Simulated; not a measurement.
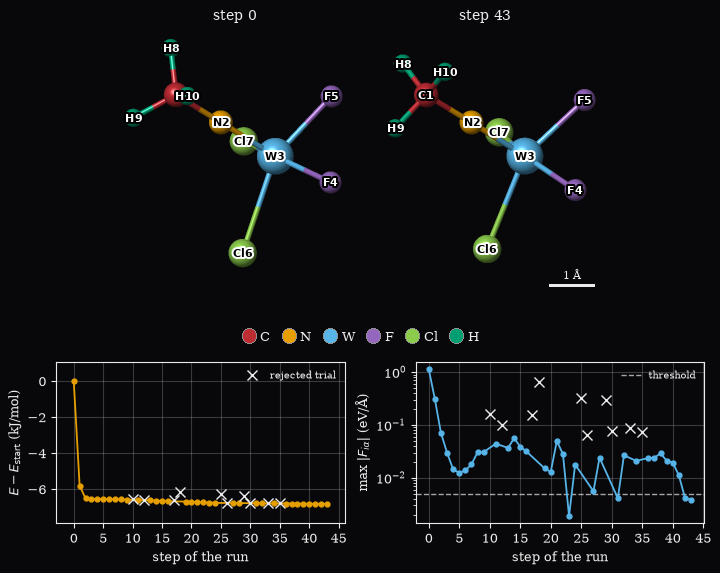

First and last geometry of a relaxation of CH₃Cl₂F₂NW, with the history of the run. A ball-and-stick model, seen from a free direction.

The start comes from PBE-D4/def2-SVP.

Method: RKS PBE0-D4/def2-TZVP.

Input file:
```yaml
crystal:
  periodic: [false, false, false]
  atoms:
    - {symbol: C, position_ang: [0.501322, -1.728680, -0.038003]}
    - {symbol: N, position_ang: [0.092964, -0.372767, -0.039510]}
    - {symbol: W, position_ang: [-0.415412, 1.274394, -0.035026]}
    - {symbol: F, position_ang: [-2.299833, 1.193329, -0.194606]}
    - {symbol: F, position_ang: [-0.481403, 1.766546, -1.862406]}
    - {symbol: Cl, position_ang: [-0.756740, 1.687675, 2.224689]}
    - {symbol: Cl, position_ang: [1.602421, 2.423318, 0.059329]}
    - {symbol: H, position_ang: [1.206014, -1.920659, -0.875602]}
    - {symbol: H, position_ang: [1.011412, -1.975818, 0.918255]}
    - {symbol: H, position_ang: [-0.377644, -2.398537, -0.154221]}
basis:
  gaussian: {orbitals: def2-TZVP}
hamiltonian: {xc: pbe0, dispersion: d4}
relax: {f_tol: 0.005, max_steps: 150}
```

Command:
```bash
dft run in.yaml --threads 4 --pin off --events-out ev --progress --plain --max-ram 11315MiB
```

Question: What do the curves and the structures tell?

Answer: It converged. H8 moves most after the best rigid fit: 0.63 Å. By element the largest moves are H 0.63 Å, Cl 0.24 Å, F 0.21 Å, W 0.02 Å, N 0.02 Å, C 0.01 Å. Among the contacts that change: W3–Cl6 2.322 → 2.297 Å, N2–W3 1.724 → 1.700 Å, W3–F4 1.893 → 1.870 Å, C1–H10 1.111 → 1.093 Å. Over 33 accepted moves (43 points after the start) the energy falls by 6.80 kJ/mol. Largest force component: 1.1 eV/Å at the start, 0.0039 eV/Å at the end. The line search rejected the trial steps at points 10, 12, 17, 18, 25, 26, 29, 30 and more of the run, counted from 0. The forces were under the threshold at step 23 (counted from 0), but the run went on from there.

The PBE0-D4/def2-TZVP relaxation behind this (10 atoms in its input) took 5.5 min of wall time on 4 threads of Arm Neoverse V2. The host was shared, so the time is rough. The program was a development build.
